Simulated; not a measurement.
# SrAs2Ru2: one candidate structure, part 2 of 3

Aim: relax SrAs2Ru2 from this start, YAl2Si2 type (P-3m1, No. 164), and see where it ends.

DFT PBE, scalar-relativistic, plane waves, PAW. Earlier steps stand in the parts before.

## (3) Coarse relaxation

Contents of input.yaml:

```yaml
crystal:
  lattice:
    - [4.257773096, 0.0, 0.0]
    - [-2.128886548, 3.6873396646, 0.0]
    - [0.0, 0.0, 6.6794743316]
  atoms:
    - { symbol: Sr, position: [0.0, 0.0, 0.0] }
    - { symbol: As, position: [0.3333333333, 0.6666666667, 0.6444] }
    - { symbol: As, position: [0.6666666667, 0.3333333333, 0.3556] }
    - { symbol: Ru, position: [0.3333333333, 0.6666666667, 0.2599] }
    - { symbol: Ru, position: [0.6666666667, 0.3333333333, 0.7401] }
basis:
  ecutwfc: 420
kpoints:
  mp_grid: { grid: [6, 6, 4] }
hamiltonian:
  xc: pbe
scf:
  occupations: { method: gaussian, width: 0.1 }
  lower_state_search: "off"
output:
  forces: true
  stress: true
  eigenvalues: true
relax:
  adjacent_minimum: "off"
  f_tol: 0.04
  max_steps: 70
  cell: { stress_tol: 0.4 }
```

On the command line:

```bash
$ dft run input.yaml --threads 1 --pin off --max-ram 2560MiB --backend cpu --events-out ev --progress --plain --runs-dir out
```

Log:

```text
Warning: RAYON_NUM_THREADS=1 ignored (pool sized by the plan → 1); use --threads N
Engine: dft, aarch64-unknown-linux-gnu
Pseudopotentials: kind: paw
Pseudopotential: Sr, paw, valence charge 10, recommended cutoff 420 eV (normal), Sr.paw
Pseudopotential: As, paw, valence charge 15, recommended cutoff 420 eV (normal), As.paw
Pseudopotential: Ru, paw, valence charge 16, recommended cutoff 420 eV (normal), Ru.paw
Functional definition: PBE
  parameter kappa = 0.804
  parameter beta = 0.06672455060314922
  exchange = pbe_x(kappa = kappa, mu = beta*pi^2/3)
  correlation = pbe_c(beta = beta)
Crystal: 5 atoms, lattice volume = 104.867 Å³
Basis set: ecut = 420 eV, 2033 PW (Γ), exchange–correlation on 60×60×90 points (8 copies of the dense FFT grid, shifted against one another)
Bands: 44, of which v1, the nominal top of the filled ones, is band 36 counted from 1 (35 counted from 0)
Symmetry: 12 space group operations
Space group: P-3m1 (ITA 164), of the structure as read, at distance tolerance 4.7e-5 Å
k-points: 24 of 144
Non-local potential: Sr, projectors of the file, l = 0: 3, l = 1: 2, l = 2: 2
Non-local potential: As, projectors of the file, l = 0: 2, l = 1: 2, l = 2: 3, l = 3: 1
Non-local potential: Ru, projectors of the file, l = 0: 3, l = 1: 2, l = 2: 2, l = 3: 1
PAW form: soft (Blöchl's): semilocal exchange-correlation on the pseudo side does not see the compensation charge
PAW one-centre angular grid: Sr, 110 points (default); XC on 64 Gauss nodes
PAW one-centre angular grid: As, 590 points (default); XC on 64 Gauss nodes
PAW one-centre angular grid: Ru, 590 points (default); XC on 64 Gauss nodes
Initial density: superposition of atomic densities (neutral atoms: chi_scale 0, normalization atom), corrected by the library's trained network
Initial wavefunctions: pseudopotential atomic-orbital guess
Functional: x = pbe(κ = 0.804, μ = 0.2195149727645171), c = pbe(β = 0.06672455060314922)
SCF iter   1: F=—  HF=-25013.447784 eV  |F-HF|=—  |Δ(HF+E_count)|=         —  Δρ=6.60e-3  dr2=2.93e-2  ethr=1.77e-3  ⟨swp⟩=7.7  Hψ=4535  notcnv=0
preconditioner: auto → LDOS  [metal: Δε(μ)=0.046 eV  Ē_g=8.625 eV  σ=0.100 eV  W_gap=0.25  n_scr=34 (ndim 8)  ℏωp=21.1 eV  f_vac=0.018  D(μ)=3.19/eV (n_scr^D=22)  β→1.0]
SCF iter   2: F=—  HF=-25013.449223 eV  |F-HF|=—  |Δ(HF+E_count)|=   1.44e-3  Δρ=2.63e-3  dr2=1.42e-2  ethr=4.08e-5  ⟨swp⟩=3.0  Hψ=2252  notcnv=0  defer=48
SCF iter   3: F=—  HF=-25013.446965 eV  |F-HF|=—  |Δ(HF+E_count)|=   2.26e-3  Δρ=9.38e-4  dr2=4.68e-3  ethr=1.97e-5  ⟨swp⟩=2.0  Hψ=1355  notcnv=0  defer=48
SCF iter   4: F=—  HF=-25013.446237 eV  |F-HF|=—  |Δ(HF+E_count)|=   7.28e-4  Δρ=4.15e-4  dr2=1.88e-4  ethr=6.50e-6  ⟨swp⟩=2.0  Hψ=1277  notcnv=0  defer=48
SCF iter   5: F=—  HF=-25013.446197 eV  |F-HF|=—  |Δ(HF+E_count)|=   3.99e-5  Δρ=9.36e-5  dr2=9.13e-6  ethr=2.61e-7  ⟨swp⟩=2.0  Hψ=1775  notcnv=0  defer=48
SCF iter   6: F=—  HF=-25013.446200 eV  |F-HF|=—  |Δ(HF+E_count)|=   3.02e-6  Δρ=3.35e-5  dr2=1.17e-6  ethr=1.27e-8  ⟨swp⟩=2.9  Hψ=1930  notcnv=0  defer=43
SCF iter   7: F=-25013.446201 eV  HF=-25013.446200 eV  |F-HF|=1.41e-8  |Δ(HF+E_count)|=   2.52e-7  Δρ=8.72e-6  dr2=7.36e-8  ethr=1.39e-10  ⟨swp⟩=8.9  Hψ=5176  notcnv=0
SCF 1 converged in 7 iterations: F = -25013.446201 eV  dr2 = 7.36e-8
relax step   1: F+E_penalty+E_count = -25013.44620050 eV  Δ(F+E_penalty+E_count) = +0.000e0 eV  max|allowed force component| = 2.380e0 eV/Å  Δτ_max = 0.0000 Å  P = -2.884 GPa  Ω = 104.867 Å³  (7 SCF iters, dr2 threshold 1.00e-7 eV, accepted)
Crystal: 5 atoms, lattice volume = 105.036 Å³
Basis set: ecut = 420 eV, 2045 PW (Γ), exchange–correlation on 60×60×90 points (8 copies of the dense FFT grid, shifted against one another)
Initial density: handed on by an earlier stage of this run
Initial wavefunctions: those handed on with the density
iter 1 solved again at ethr=5.44e-4 eV; its pass at ethr=3.10e-3 eV (dr2=3.92e-1 eV) is discarded
SCF iter   1: F=—  HF=-25014.291161 eV  |F-HF|=—  |Δ(HF+E_count)|=         —  Δρ=2.83e-2  dr2=4.12e-1  ethr=5.44e-4  ⟨swp⟩=1.0  Hψ=4654  notcnv=0
preconditioner: auto → LDOS  [metal: Δε(μ)=0.049 eV  Ē_g=8.839 eV  σ=0.100 eV  W_gap=0.26  n_scr=34 (ndim 8)  ℏωp=21.1 eV  f_vac=0.016  D(μ)=4.22/eV (n_scr^D=34)  β→1.0]
SCF iter   2: F=—  HF=-25014.243113 eV  |F-HF|=—  |Δ(HF+E_count)|=   4.80e-2  Δρ=1.07e-2  dr2=1.35e-1  ethr=5.44e-4  ⟨swp⟩=2.8  Hψ=2131  notcnv=0
SCF iter   3: F=—  HF=-25014.212768 eV  |F-HF|=—  |Δ(HF+E_count)|=   3.03e-2  Δρ=2.73e-3  dr2=1.73e-2  ethr=1.88e-4  ⟨swp⟩=2.0  Hψ=2067  notcnv=0  defer=1
SCF iter   4: F=—  HF=-25014.210303 eV  |F-HF|=—  |Δ(HF+E_count)|=   2.47e-3  Δρ=6.98e-4  dr2=1.22e-3  ethr=2.40e-5  ⟨swp⟩=2.0  Hψ=1381  notcnv=0  defer=1
SCF iter   5: F=—  HF=-25014.210097 eV  |F-HF|=—  |Δ(HF+E_count)|=   2.05e-4  Δρ=1.86e-4  dr2=3.08e-5  ethr=1.70e-6  ⟨swp⟩=2.0  Hψ=1751  notcnv=0  defer=1
SCF iter   6: F=—  HF=-25014.210086 eV  |F-HF|=—  |Δ(HF+E_count)|=   1.11e-5  Δρ=6.29e-5  dr2=5.44e-6  ethr=4.28e-8  ⟨swp⟩=2.7  Hψ=1881  notcnv=0  defer=1
SCF iter   7: F=-25014.210087 eV  HF=-25014.210086 eV  |F-HF|=9.65e-8  |Δ(HF+E_count)|=   1.11e-7  Δρ=1.21e-5  dr2=8.58e-8  ethr=6.94e-10  ⟨swp⟩=6.0  Hψ=5253  notcnv=0
SCF 2 converged in 7 iterations: F = -25014.210087 eV  dr2 = 8.58e-8
relax step   2: F+E_penalty+E_count = -25014.21008655 eV  Δ(F+E_penalty+E_count) = -7.639e-1 eV  max|allowed force component| = 1.213e0 eV/Å  Δτ_max = 0.1949 Å  P = +0.436 GPa  Ω = 105.036 Å³  energy of the carried Pulay correction = -3.042e-5 eV  (7 SCF iters, dr2 threshold 5.00e-7 eV, accepted)
Crystal: 5 atoms, lattice volume = 108.676 Å³
Basis set: ecut = 420 eV, 2093 PW (Γ), exchange–correlation on 60×60×90 points (8 copies of the dense FFT grid, shifted against one another)
iter 1 solved again at ethr=6.06e-4 eV; its pass at ethr=3.10e-3 eV (dr2=4.36e-1 eV) is discarded
SCF iter   1: F=—  HF=-25014.962952 eV  |F-HF|=—  |Δ(HF+E_count)|=         —  Δρ=2.59e-2  dr2=4.43e-1  ethr=6.06e-4  ⟨swp⟩=1.1  Hψ=5960  notcnv=0
preconditioner: auto → LDOS  [metal: Δε(μ)=0.015 eV  Ē_g=8.902 eV  σ=0.100 eV  W_gap=0.08  n_scr=34 (ndim 8)  ℏωp=20.8 eV  f_vac=0.015  D(μ)=4.96/eV (n_scr^D=36)  β→1.0]
SCF iter   2: F=—  HF=-25014.942726 eV  |F-HF|=—  |Δ(HF+E_count)|=   2.02e-2  Δρ=1.27e-2  dr2=2.95e-1  ethr=6.06e-4  ⟨swp⟩=3.0  Hψ=2218  notcnv=0  defer=3
SCF iter   3: F=—  HF=-25014.885440 eV  |F-HF|=—  |Δ(HF+E_count)|=   5.73e-2  Δρ=2.74e-3  dr2=1.69e-2  ethr=4.09e-4  ⟨swp⟩=2.1  Hψ=2031  notcnv=0  defer=3
SCF iter   4: F=—  HF=-25014.883033 eV  |F-HF|=—  |Δ(HF+E_count)|=   2.41e-3  Δρ=6.49e-4  dr2=1.13e-3  ethr=2.35e-5  ⟨swp⟩=2.0  Hψ=1372  notcnv=0  defer=3
SCF iter   5: F=—  HF=-25014.882899 eV  |F-HF|=—  |Δ(HF+E_count)|=   1.34e-4  Δρ=1.75e-4  dr2=5.82e-5  ethr=1.57e-6  ⟨swp⟩=2.0  Hψ=1328  notcnv=0  defer=3
SCF iter   6: F=—  HF=-25014.882962 eV  |F-HF|=—  |Δ(HF+E_count)|=   6.29e-5  Δρ=5.35e-5  dr2=3.63e-6  ethr=8.08e-8  ⟨swp⟩=2.0  Hψ=1356  notcnv=0  defer=3
SCF iter   7: F=-25014.882962 eV  HF=-25014.882962 eV  |F-HF|=1.40e-8  |Δ(HF+E_count)|=   1.37e-7  Δρ=1.42e-5  dr2=1.61e-7  ethr=6.94e-10  ⟨swp⟩=8.2  Hψ=5435  notcnv=0
SCF 3 converged in 7 iterations: F = -25014.882962 eV  dr2 = 1.61e-7
relax step   3: F+E_penalty+E_count = -25014.88296206 eV  Δ(F+E_penalty+E_count) = -6.729e-1 eV  max|allowed force component| = 1.105e0 eV/Å  Δτ_max = 0.1950 Å  P = -0.562 GPa  Ω = 108.676 Å³  energy of the carried Pulay correction = -6.716e-4 eV  (7 SCF iters, dr2 threshold 5.00e-7 eV, accepted)
[... 15 lines left out ...]
relax step   4: F+E_penalty+E_count = -25015.72733563 eV  Δ(F+E_penalty+E_count) = -8.444e-1 eV  max|allowed force component| = 9.991e-1 eV/Å  Δτ_max = 0.1950 Å  P = -3.316 GPa  Ω = 110.923 Å³  energy of the carried Pulay correction = -1.057e-3 eV  (9 SCF iters, dr2 threshold 5.00e-7 eV, accepted)
[... 13 lines left out ...]
relax step   5: F+E_penalty+E_count = -25016.15170261 eV  Δ(F+E_penalty+E_count) = -4.244e-1 eV  max|allowed force component| = 1.928e-1 eV/Å  Δτ_max = 0.1951 Å  P = -2.720 GPa  Ω = 107.496 Å³  energy of the carried Pulay correction = -4.660e-4 eV  (8 SCF iters, dr2 threshold 5.00e-7 eV, accepted)
[... 13 lines left out ...]
relax step   6: F+E_penalty+E_count = -25016.19626068 eV  Δ(F+E_penalty+E_count) = -4.456e-2 eV  max|allowed force component| = 6.408e-2 eV/Å  Δτ_max = 0.0166 Å  P = +1.318 GPa  Ω = 103.414 Å³  energy of the carried Pulay correction = +2.627e-4 eV  (8 SCF iters, dr2 threshold 5.00e-7 eV, accepted)
[... 12 lines left out ...]
relax step   7: F+E_penalty+E_count = -25016.19816627 eV  Δ(F+E_penalty+E_count) = -1.906e-3 eV  max|allowed force component| = 6.495e-2 eV/Å  Δτ_max = 0.0123 Å  P = -0.821 GPa  Ω = 105.600 Å³  energy of the carried Pulay correction = -1.312e-4 eV  (7 SCF iters, dr2 threshold 5.00e-7 eV, accepted)
[... 12 lines left out ...]
relax step   8: F+E_penalty+E_count = -25016.20163695 eV  Δ(F+E_penalty+E_count) = -3.471e-3 eV  max|allowed force component| = 2.983e-3 eV/Å  Δτ_max = 0.0039 Å  P = -0.012 GPa  Ω = 104.742 Å³  energy of the carried Pulay correction = +2.240e-5 eV  (7 SCF iters, dr2 threshold 5.00e-7 eV, accepted)
Basis set: ecut = 420 eV, 2029 PW (Γ), exchange–correlation on 60×60×100 points (8 copies of the dense FFT grid, shifted against one another)
Initial wavefunctions: pseudopotential atomic-orbital guess (no wavefunctions were taken with the density)
iter 1 solved again at ethr=1.29e-5 eV; its pass at ethr=3.10e-3 eV (dr2=9.26e-3 eV) is discarded
SCF iter   1: F=—  HF=-25016.202146 eV  |F-HF|=—  |Δ(HF+E_count)|=         —  Δρ=2.96e-4  dr2=5.94e-6  ethr=1.29e-5  ⟨swp⟩=2.1  Hψ=6048  notcnv=0
eigensolver tolerance schedule: the retry pair's looser diagonalisation over-reported the residual by 1558.47 of it (diagonalisation noise at an unbounded share of the residual, at the tolerance the schedule requests for it); recorded, not acted on — ethr = c·dr2/N_el stays at c = 1.0e-1
preconditioner: auto → Kerker (q_TF=auto, 2.563 Å⁻¹)  [metal: Δε(μ)=0.036 eV  Ē_g=9.201 eV  σ=0.100 eV  W_gap=0.20  n_scr=34 (ndim 8)  ℏωp=21.2 eV  f_vac=0.002  D(μ)=3.92/eV (n_scr^D=36)]
SCF iter   2: F=—  HF=-25016.202511 eV  |F-HF|=—  |Δ(HF+E_count)|=   3.65e-4  Δρ=1.50e-4  dr2=1.32e-6  ethr=8.24e-9  ⟨swp⟩=3.0  Hψ=2756  notcnv=0
SCF iter   3: F=—  HF=-25016.202624 eV  |F-HF|=—  |Δ(HF+E_count)|=   1.13e-4  Δρ=2.25e-5  dr2=6.59e-8  ethr=1.83e-9  ⟨swp⟩=2.9  Hψ=1937  notcnv=0
SCF iter   4: F=—  HF=-25016.202626 eV  |F-HF|=—  |Δ(HF+E_count)|=   2.24e-6  Δρ=3.37e-6  dr2=9.48e-9  ethr=9.15e-11  ⟨swp⟩=2.0  Hψ=1713  notcnv=0
SCF iter   5: F=—  HF=-25016.202626 eV  |F-HF|=—  |Δ(HF+E_count)|=   9.50e-9  Δρ=1.44e-6  dr2=4.44e-9  ethr=1.32e-11  ⟨swp⟩=2.0  Hψ=1528  notcnv=0
SCF iter   6: F=-25016.202626 eV  HF=-25016.202626 eV  |F-HF|=7.64e-11  |Δ(HF+E_count)|=   1.24e-9  Δρ=5.95e-7  dr2=1.09e-9  ethr=4.44e-12  ⟨swp⟩=4.8  Hψ=3494  notcnv=0
SCF 9 converged in 6 iterations: F = -25016.202626 eV  dr2 = 1.09e-9
relax step   9: F+E_penalty+E_count = -25016.20262598 eV  Δ(F+E_penalty+E_count) = -9.890e-4 eV  max|allowed force component| = 3.712e-3 eV/Å  Δτ_max = 0.0000 Å  P = +0.026 GPa  Ω = 104.742 Å³  stress off target by 8.35e-2 GPa  SCF on the basis re-selected at this cell (its energy is not comparable with the rows above)  (6 SCF iters)
basis re-selected at this cell: Δ(F+E_penalty+E_count) = -9.890e-4 eV, ΔP = +0.038 GPa vs the last step (what re-selecting the basis moved, of the pressure what is left beyond the Pulay correction that the steps carried, after the strain that the cell walked since its last selection, with what the two solves' SCF thresholds leave and, on support functions, any second-order correction that the steps lacked; it is no measure of the basis error at this ecutwfc). The dense FFT grid was sized anew with the basis: this SCF ran on 30×30×50 points, the steps before it on 30×30×45, so part of this shift can come from that change (see relax.cell in the input reference). This SCF's stress stands 8.35e-2 GPa from its target on what of the cell is left free (relax.cell.stress_tol is 4.00e-1 GPa) and its largest allowed force component is 3.71e-3 eV/Å (relax.f_tol is 4.00e-2 eV/Å): within both
SCF converged after 6 iterations
Free energy (F): -25016.202626 eV
Harris-Foulkes:  -25016.202626 eV  (|F-HF|=7.64e-11)
Internal energy: -25016.183004 eV  (E = F + TS)
E sigma→0 (E₀):  -25016.192815 eV
Entropy (-TS):   -0.019622 eV (-3.924 meV/atom)
Fermi energy:    12.935850 eV
--- Per-component energies (eV) ---
  E_band       = -862.315782
  E_kinetic    = 1486.849359
  E_local      = -9113.427406  (includes V_loc(G=0)·N_el)
  E_nonlocal   = -445.750784
  E_hartree    = 4018.773218
  E_xc         = -713.194029
  E_vxc        = -799.629429  (∫ρ·V_xc dr)
  E_paw        = -13291.773933  (= ΣΔE_a)
  E_vpaw       = -27.903709  (= ΣTr[D̂ρ^β])
  E_aug_tail   = -0.000365  (compensation charges beyond the density's cutoff)
  E_ewald      = -6957.659064
  E_smearing   = -0.019622  (= −TS)
  E_closure    = 0.000000  (closes the sum)
  Σ components = -25016.202626   (vs F -25016.202626, Δ=0.00e0)
--- Forces (eV/Å), atoms counted from 1 ---
  atom   1  Sr     0.00000000     0.00000000     0.00000000
  atom   2  As    -0.00000000     0.00000000    -0.00371203
  atom   3  As     0.00000000     0.00000000     0.00371203
  atom   4  Ru     0.00000000    -0.00000000    -0.00151629
  atom   5  Ru     0.00000000     0.00000000     0.00151629
  max |Σ_I F_I| component: 9.25e-18 eV/Å
--- Stress (GPa, compression-positive) ---
       -0.002316       0.000000       0.000000
       -0.000000      -0.002316       0.000000
        0.000000      -0.000000       0.083529
  P = ⅓ Tr σ = 0.0263 GPa (0.263 kbar)
--- Band table (eV; the first three rows and the last of 24) ---
  k-point 0: bands = ["-59.3491", "-59.3233", "-29.4489", "-29.4489", "-29.4170", "-29.3669", "-29.3669", "-29.3177", "-22.7347", "-22.7282", "-22.7205", "-22.7205", "-22.7188", "-22.7188", "-22.6995", "-22.6995", "-22.6986", "-22.6986", "-22.1994", "-4.3642", "-4.1775", "-4.1775", "0.7456", "1.6999", "8.3322", "8.5084", "8.5084", "8.8611", "8.8611", "8.9460", "10.8181", "10.8181", "11.7863", "12.5091", "12.5091", "14.6482", "15.0943", "15.0943", "15.7987", "15.9019", "16.4520", "16.4520", "16.9565", "16.9565"]
  k-point 1: bands = ["-59.3491", "-59.3233", "-29.4489", "-29.4489", "-29.4170", "-29.3669", "-29.3669", "-29.3177", "-22.7348", "-22.7280", "-22.7205", "-22.7205", "-22.7188", "-22.7188", "-22.6995", "-22.6995", "-22.6986", "-22.6986", "-22.1994", "-4.3684", "-4.1775", "-4.1775", "0.8600", "1.5768", "8.0584", "8.4691", "8.4691", "8.9039", "8.9039", "9.3036", "10.8699", "10.8699", "11.8062", "12.4312", "12.4312", "14.2792", "15.0430", "15.0430", "15.8608", "16.2425", "16.2425", "16.6652", "17.1788", "17.1788"]
  k-point 2: bands = ["-59.3491", "-59.3233", "-29.4489", "-29.4489", "-29.4169", "-29.3669", "-29.3669", "-29.3178", "-22.7349", "-22.7279", "-22.7205", "-22.7205", "-22.7188", "-22.7188", "-22.6995", "-22.6995", "-22.6986", "-22.6986", "-22.1994", "-4.3727", "-4.1776", "-4.1776", "1.0422", "1.3858", "7.8964", "8.4362", "8.4362", "8.9406", "8.9406", "9.5448", "10.9246", "10.9246", "11.8505", "12.3537", "12.3537", "13.9892", "14.9756", "14.9756", "16.1467", "16.1467", "16.3800", "16.4363", "17.2875", "17.2875"]
  k-point 23: bands = ["-59.3358", "-59.3358", "-29.4673", "-29.4565", "-29.4565", "-29.3555", "-29.3226", "-29.3226", "-22.7305", "-22.7305", "-22.7238", "-22.7233", "-22.7233", "-22.7192", "-22.7038", "-22.7027", "-22.7019", "-22.7019", "-22.1738", "-4.3954", "-4.3954", "-4.2448", "1.8649", "1.8649", "8.3326", "8.3326", "8.8064", "9.5070", "9.5070", "9.6387", "10.1561", "10.5099", "11.5964", "11.6162", "11.6162", "12.4230", "12.4230", "13.9048", "13.9048", "14.8890", "16.7027", "16.7027", "17.9930", "19.6721"]
--- Relaxed structure (8 steps of the walk, 8 accepted, 1 SCFs on fresh bases) ---
  F+E_penalty+E_count = -25016.20262598 eV   max|allowed force component| = 3.712e-3 eV/Å   (the final SCF, on the basis selected at the relaxed cell)
  cell:  # Å, volume = 104.7421 Å³
    - [4.083812581247933, 0.0, 0.0]
    - [-2.0419062906239667, 3.536685439655212, -2.63539488189332e-33]
    - [0.0, -4.7739167172549934e-33, 7.252019358839212]
  atoms:
    - { symbol: Sr, position: [7.881671307479393e-35, 1.7410293233488727e-35, 8.310706572916899e-19] }
    - { symbol: As, position: [0.33333333333333326, 0.6666666666666665, 0.7103952805333231] }
    - { symbol: As, position: [0.6666666666666666, 0.33333333333333326, 0.2896047194666769] }
    - { symbol: Ru, position: [0.33333333333333326, 0.6666666666666665, 0.37544020078011364] }
    - { symbol: Ru, position: [0.6666666666666666, 0.33333333333333326, 0.6245597992198864] }
```

Run time: 71 s. Hardware: 1 thread of Arm Neoverse V1, shared host; peak memory 0.43 GiB.

Relaxation path:

| step | energy from step 1 (eV/cell) | largest force component (eV/Å) | pressure (GPa) | volume (Å³) |
| --- | --- | --- | --- | --- |
| 1 | 0.0000 | 2.3801 | -2.88 | 104.87 |
| 2 | -0.7639 | 1.2125 | 0.44 | 105.04 |
| 3 | -1.4368 | 1.1046 | -0.56 | 108.68 |
| 4 | -2.2811 | 0.9991 | -3.32 | 110.92 |
| 5 | -2.7055 | 0.1928 | -2.72 | 107.50 |
| 6 | -2.7501 | 0.0641 | 1.32 | 103.41 |
| 7 | -2.7520 | 0.0650 | -0.82 | 105.60 |
| 8 | -2.7554 | 0.0030 | -0.01 | 104.74 |
| 9 | -2.7564 | 0.0037 | 0.03 | 104.74 |

Step 1 is the start. Step 9 repeats the geometry before it on a plane-wave basis chosen anew for that cell, so its energy need not be comparable with the rows above.

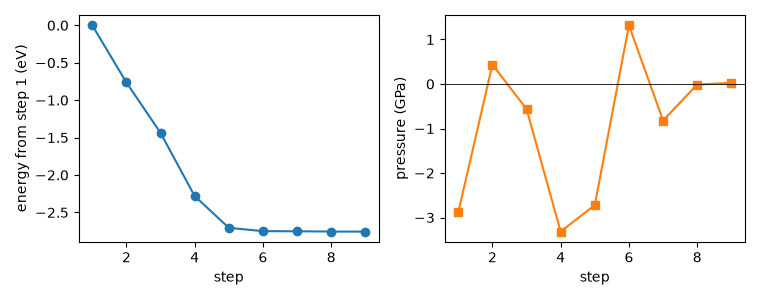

Energy and pressure along the relaxation.

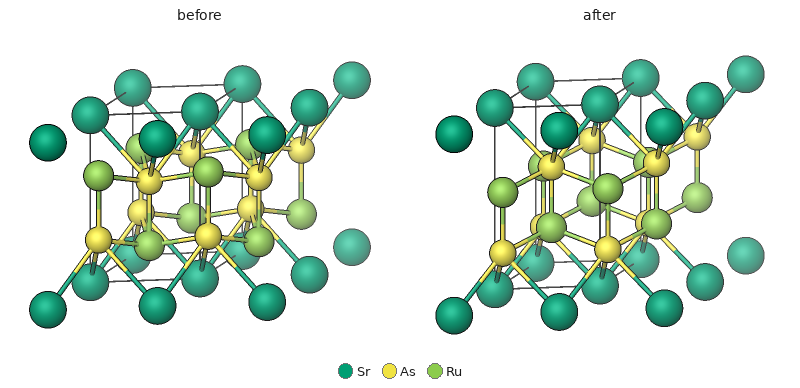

The structure before (left) and after (right) the relaxation, drawn at the same scale.

|  | before | after | change |
| --- | --- | --- | --- |
| a (Å) | 4.258 | 4.084 | -4.1 % |
| b (Å) | 4.258 | 4.084 | -4.1 % |
| c (Å) | 6.679 | 7.252 | +8.6 % |
| volume (Å³/atom) | 20.97 | 20.95 | -0.1 % |
| shortest distance (Å) | 2.540 | 2.429 | -4.4 % |
| space group (0.01 Å) | P-3m1 | P-3m1 | same |

The run keeps the 12 symmetry operations of the start, so it could not have lowered the symmetry.

(Part 2 of 3 ends here.)
